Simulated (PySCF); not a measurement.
# C$_{5}$H$_{8}$F$_{2}$SSi: what the fields show

Input file:

```
{"job": {"kind": "nmr", "xc": "PBE0", "basis": "pcSseg-1"}, "charge": 0, "multiplicity": 1}
F     -0.815238     3.132199    -0.087792
C     -0.771936     1.828549     0.254711
C     -1.580521     0.952768    -0.322374
C     -1.593344    -0.495075     0.001697
F     -2.735439    -1.068020    -0.533095
Si    -0.047926    -1.420358    -0.707541
C      1.456640    -0.913721     0.347331
C      1.690678     0.585260     0.468671
S      0.433438     1.446043     1.495008
H     -2.260147     1.279703    -1.096616
H     -1.663591    -0.643865     1.085982
H     -0.298445    -2.853144    -0.569216
H      0.118739    -0.997038    -2.100290
H      2.355722    -1.357498    -0.084874
H      1.362971    -1.329220     1.352566
H      2.628808     0.786624     0.987298
H      1.712593     1.078824    -0.501376
```

Run with:

```sh
OMP_NUM_THREADS=1 python probes_run.py task.json out
```

Geometry: GFN2-xTB.

Computed with PySCF, PBE0/pcSseg-1, SCF density, gas phase, non-relativistic.

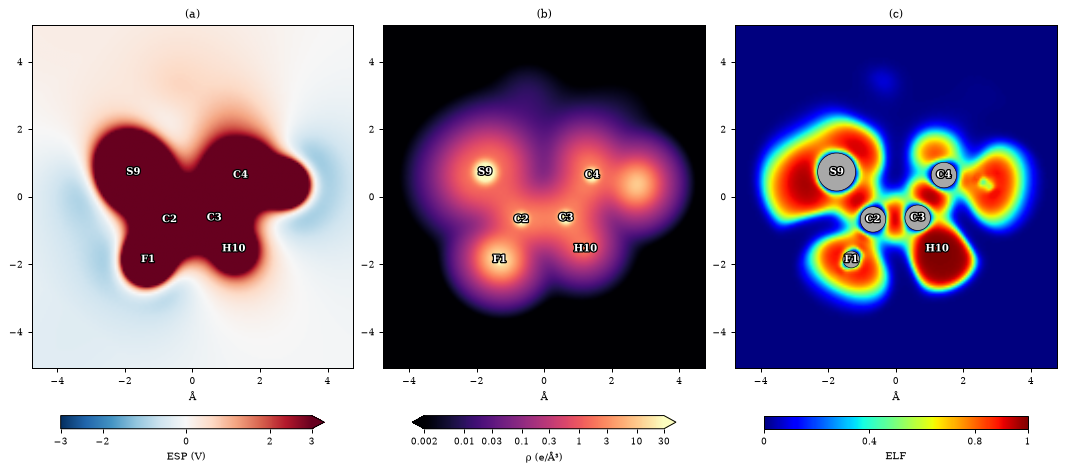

Figure 1. (a) electrostatic potential; (b) total electron density; (c) ELF on the plane of atoms C2, C3 and H10. Grey discs cover the atomic cores in the ELF map.

Interpret the plot.

Answer.
- The section cuts through F, C, S and H sites.
- C–C (1.32 Å): ρ is about 2.3 e/Å³ halfway; the ELF peaks at about 0.90 between the atoms; a short, multiple covalent bond.
- C–F (1.35 Å): ρ is about 2.2 e/Å³ halfway, with its minimum of 1.8 e/Å³ about 0.5 Å from C; the ELF peaks at about 0.85 between the atoms; a shared but strongly polarised pair.
- C–S (1.77 Å): ρ at the midpoint is about 1.3 e/Å³; the ELF peaks at about 0.95 between the atoms, as expected for localised, covalent bonding.
- C–H (1.08 Å): ρ is about 2 e/Å³ halfway; the ELF climbs to about 1 towards the hydrogen, as it does in any bond to H; an ordinary covalent bond to hydrogen.
- C–C (1.48 Å): ρ at the midpoint is about 1.8 e/Å³; the ELF peaks at about 0.95 between the atoms (localised, covalent bonding).
- The ELF also peaks beside F1, F5 and S9, away from the bonds: lone-pair regions.
- In this plane, outside the dense part of the molecule, the potential is most negative (−1.0 V) near F5, which lies off the plane.

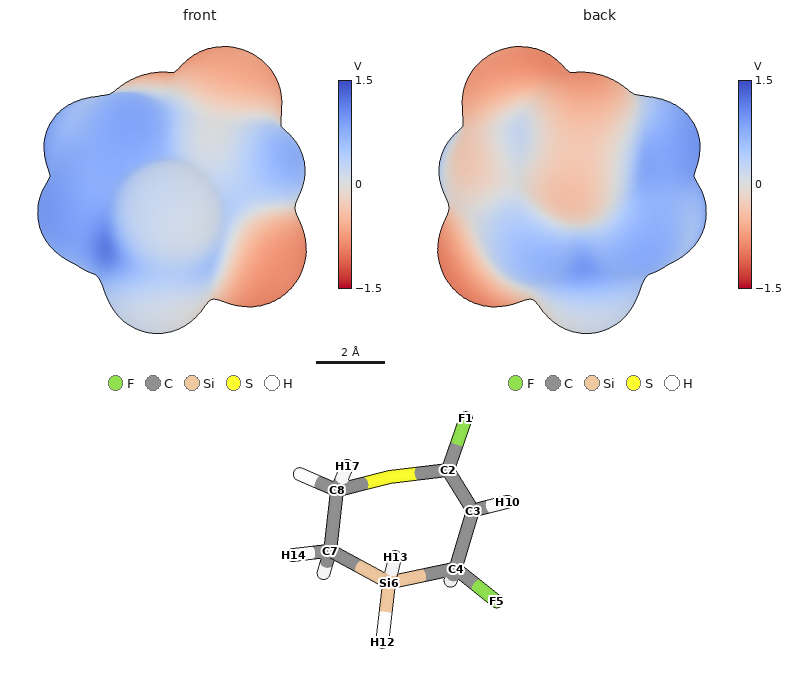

Figure 2. The molecular electrostatic potential painted on the density surface at 0.001 e/bohr³, seen from the front and from behind; the colour scale runs from red (negative) to blue (positive). The bare structure is drawn below in the same view.

Which sites attract a positive test charge, and which a negative one?

Answer. A positive charge is drawn to the negative regions and a negative charge to the positive ones. The most negative region (about −0.9 V) lies over F5, the most positive (about +1.0 V) over Si6.

Run time: the PBE0/pcSseg-1 NMR shielding run behind this (17 atoms in its input) took 87 s of wall time on one thread of Arm Neoverse N1, with a peak memory of 0.93 GiB. The host was shared with other jobs, which can slow a run.
